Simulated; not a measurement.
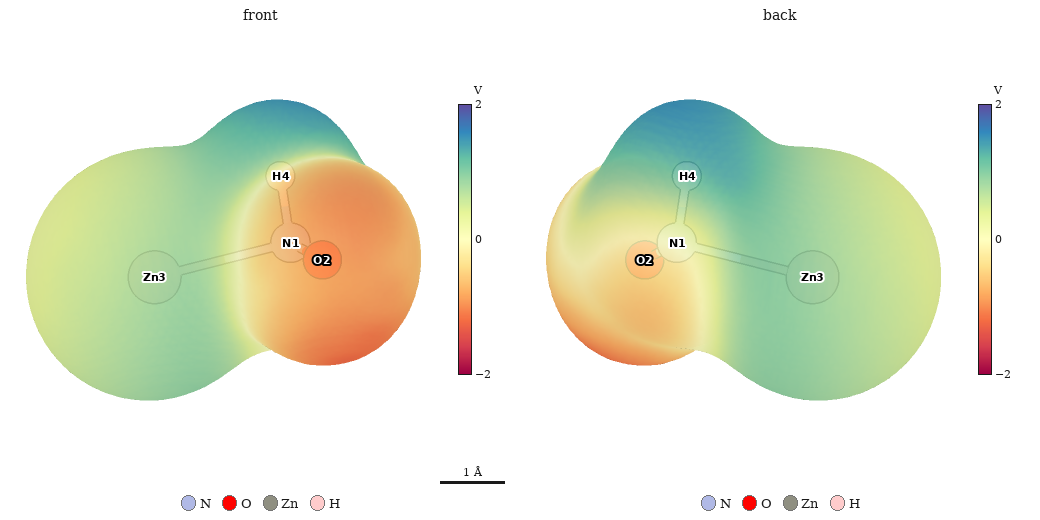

HNOZn. The electrostatic potential painted on the density surface at 0.002 e/bohr³, seen from the front and from behind; red is negative and blue positive.

Geometry: r2SCAN-D4/def2-TZVP.

These are results of isolated molecule in a Gaussian basis; Kohn-Sham density functional theory, functional PBE0, not measurements.

**Describe the electrostatic potential map.**

The most negative region (about −1.2 V) lies over O2, the most positive (about +1.5 V) over H4. O2 is a likely acceptor of a hydrogen bond.

Run time: the run behind this (4 atoms in its input) needed 2.6 s of wall time on 2 threads of Arm Neoverse V1. The host was shared, and the program was a development build.
